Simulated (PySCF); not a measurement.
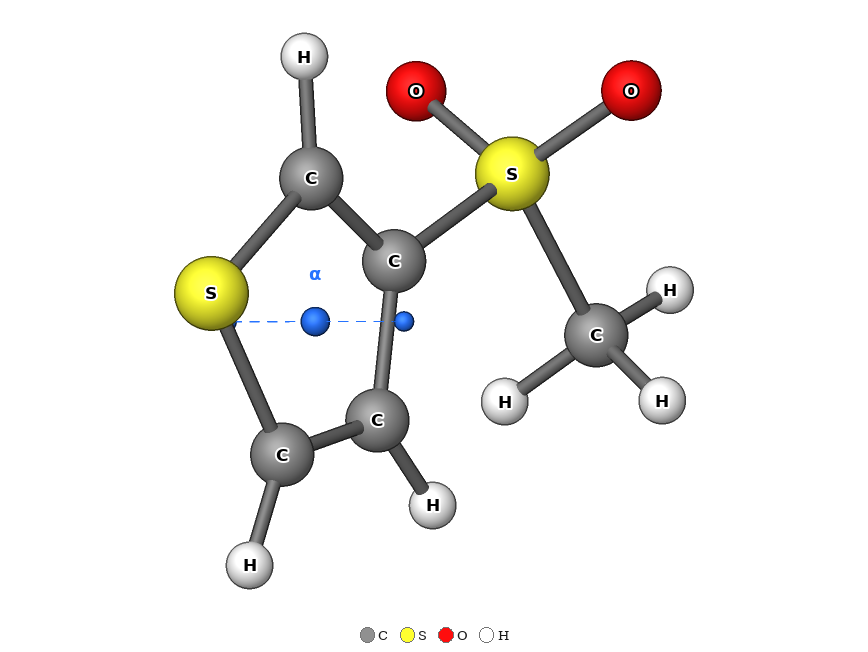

The small points mark where nucleus-independent chemical shifts (NICS) were computed: at the centre of each lettered ring and 1 Å above and below it. Geometry: an image of a reaction path computed with GFN2-xTB, not a minimum. Level of theory: GIAO PBE0/pcSseg-1 NMR shielding, non-relativistic, gas phase (PySCF 2.14.0).

Give NICS(0), NICS(1) and the out-of-plane component NICS(1)zz for each ring (means of the two sides).

```json
{"ring": "α", "members": "C4S", "NICS(0)": "−13.8", "NICS(1)": "−11.8", "NICS(1)zz": "−27.5"}
```

Values in ppm.

### What do the values say about the ring currents?

Ring α: diatropic, as in an aromatic ring. NICS is one index among several.

Timing: the PBE0/pcSseg-1 NMR shielding run behind this (15 atoms in its input) took 55 s of wall time on one thread of Arm Neoverse N1, with a peak memory of 0.92 GiB. The host was shared, so the time is rough.
